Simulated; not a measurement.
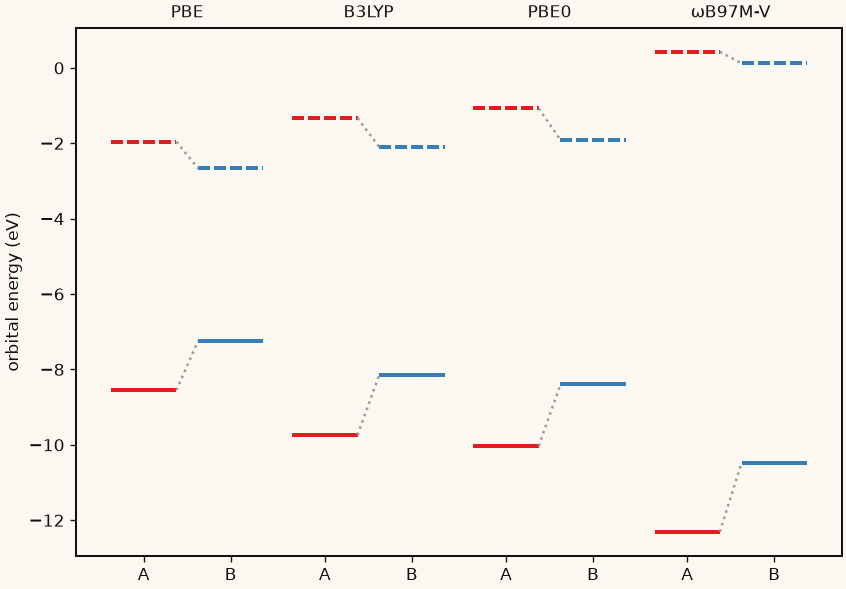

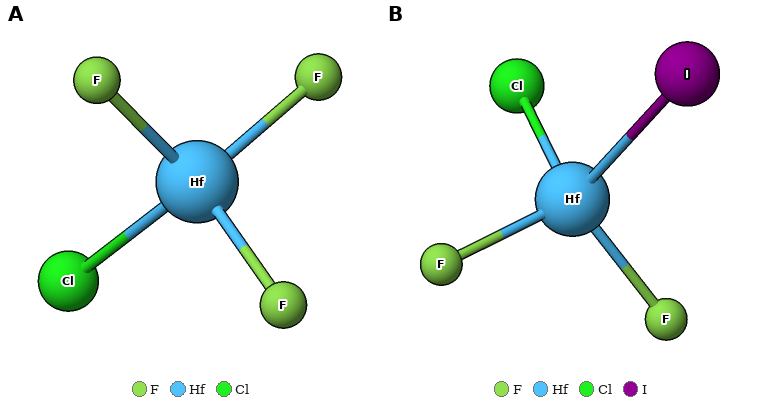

One change: A, HfClF₃ (SMILES [F][Hf]([F])([F])[Cl]), becomes B, HfIClF₂ (SMILES [F][Hf]([F])([Cl])[I]). F on Hf is replaced by I. HOMO (solid) and LUMO (dashed) computed in def2-TZVPP at PBE0-D4/def2-TZVP geometries, both minima by their frequencies, gas phase. Empty levels above zero depend strongly on the basis.

What does the change do to HOMO and LUMO?

PBE: the HOMO rises by 1.30 eV, the LUMO falls by 0.71 eV, and the separation goes from 6.59 to 4.58 eV. B3LYP: the HOMO rises by 1.60 eV, the LUMO falls by 0.77 eV, and the separation goes from 8.41 to 6.04 eV. PBE0: the HOMO rises by 1.63 eV, the LUMO falls by 0.83 eV, and the separation goes from 8.95 to 6.49 eV. ωB97M-V: the HOMO rises by 1.83 eV, the LUMO falls by 0.31 eV, and the separation goes from 12.73 to 10.59 eV.

Do the functionals agree on the effect?

They agree on the direction for both levels; the HOMO shift lies between 1.30 and 1.83 eV and the LUMO shift between −0.83 and −0.31 eV, while the separations themselves differ by up to 6.1 eV between functionals.

Note: core potentials past krypton; spin-orbit coupling is left out, and with I and Hf it can shift these values.
